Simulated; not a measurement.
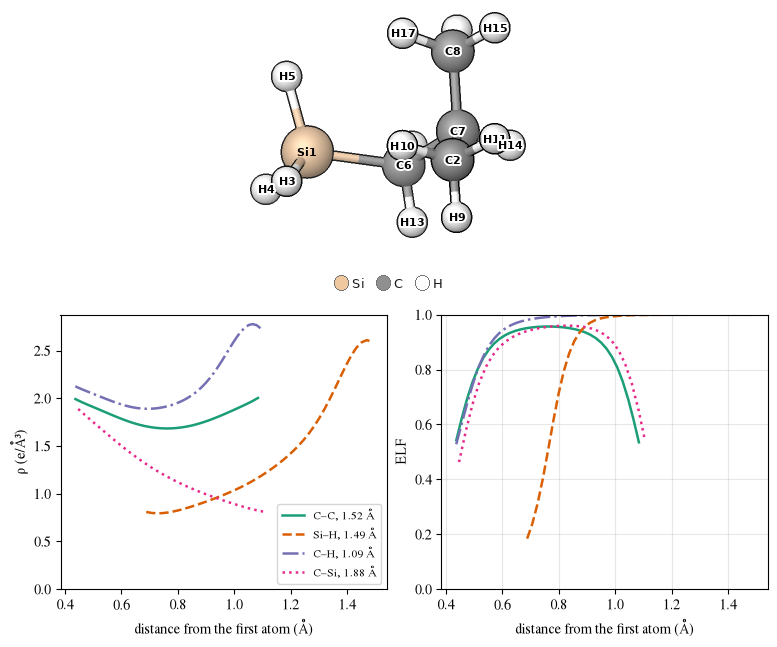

*C4H12Si. Electron density and ELF along straight lines between neighbouring atoms. The curves leave out the atomic cores. The structure is drawn too.*

The product side of a reaction path; geometry: PBE0-D4/def2-TZVP.

Computed with RKS PBE0-D4/def2-TZVPP.

Input file:

```
crystal:
  periodic: [false, false, false]
  atoms:
    - {symbol: Si, position_ang: [-1.127104, -1.242575, 1.206181]}
    - {symbol: C, position_ang: [1.413623, 0.875191, 0.406198]}
    - {symbol: H, position_ang: [-0.495193, -0.756847, 2.463046]}
    - {symbol: H, position_ang: [-1.506737, -2.667899, 1.406840]}
    - {symbol: H, position_ang: [-2.376933, -0.463276, 0.992247]}
    - {symbol: C, position_ang: [0.040765, -1.143228, -0.267510]}
    - {symbol: C, position_ang: [0.573819, 0.231435, -0.687347]}
    - {symbol: C, position_ang: [-0.542905, 1.162664, -1.136010]}
    - {symbol: H, position_ang: [2.223543, 0.215680, 0.728949]}
    - {symbol: H, position_ang: [0.807410, 1.109506, 1.286348]}
    - {symbol: H, position_ang: [1.859953, 1.809297, 0.055986]}
    - {symbol: H, position_ang: [-0.485363, -1.606872, -1.110847]}
    - {symbol: H, position_ang: [0.881485, -1.810011, -0.040251]}
    - {symbol: H, position_ang: [1.230683, 0.067036, -1.551435]}
    - {symbol: H, position_ang: [-0.136769, 2.102652, -1.517965]}
    - {symbol: H, position_ang: [-1.146427, 0.710758, -1.927603]}
    - {symbol: H, position_ang: [-1.213851, 1.406389, -0.306928]}
basis:
  gaussian: {orbitals: def2-TZVPP}
hamiltonian: {xc: pbe0, dispersion: d4}
output: {orbitals: {seedname: orbitals}}
```

Run with:

```sh
dft run in.yaml --threads 8 --pin off --events-out ev --progress --plain --max-ram 19148MiB
```

Compare the contacts.

C–C (1.52 Å): the density is about 1.7 e/Å³ at the midpoint; the ELF peaks at about 0.95 between the atoms: a shared electron pair.
Si–H (1.49 Å): the density is about 0.8 e/Å³ at the midpoint; the ELF climbs to about 1 towards the hydrogen, as it does in any bond to H.
C–H (1.09 Å): the density is about 2 e/Å³ at the midpoint; the ELF climbs to about 1 towards the hydrogen; a covalent bond by its length.
C–Si (1.88 Å): the density is about 0.95 e/Å³ at the midpoint; the ELF peaks at about 0.95 between the atoms; a shared electron pair.

Timing: the PBE0-D4/def2-TZVPP run behind this (17 atoms in its input) needed 3 s (wall time) on 8 threads of Arm Neoverse V1. The host was shared, and the program was a development build.
